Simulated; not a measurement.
# Layer-resolved density of states of C/Ir(111)

The density of states of C/Ir(111), projected onto the atoms of each layer (PBE, 6 × 6 k-points in the plane). Symbols along the top name the layers, the dashed line is the Fermi level. The brightest or darkest 1 % of values share one colour.

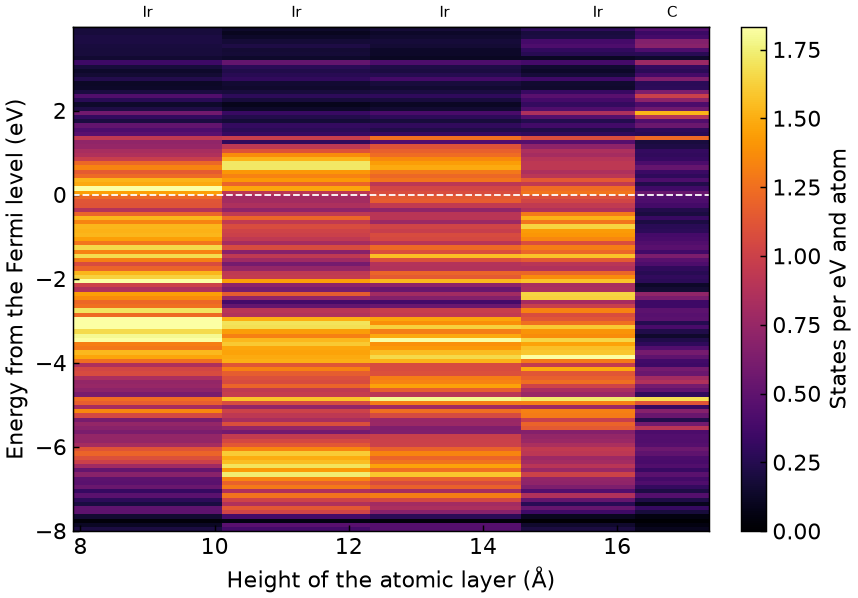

Within 1 eV of the Fermi level the Ir layer at 9.0 Å has the most states, 1.31 per eV and atom, and the C layer at 16.8 Å (one atom a cell, where full layers have four) the fewest, 0.34. There is one C atom to 25.5 Å² of surface. C sits on the upper face alone, in fcc hollows; whether it would rather sit elsewhere isn't told here. The lower face is bare. Spin–orbit coupling is left out.

Unless a measurement is named, the values are calculated.

The run (relaxation of atoms and DOS, PBE, Ir16C, 17 atoms, k-mesh 6×6×1, cutoff 420 eV) took 2.9 min on 4 threads of Arm Neoverse V1, shared host.
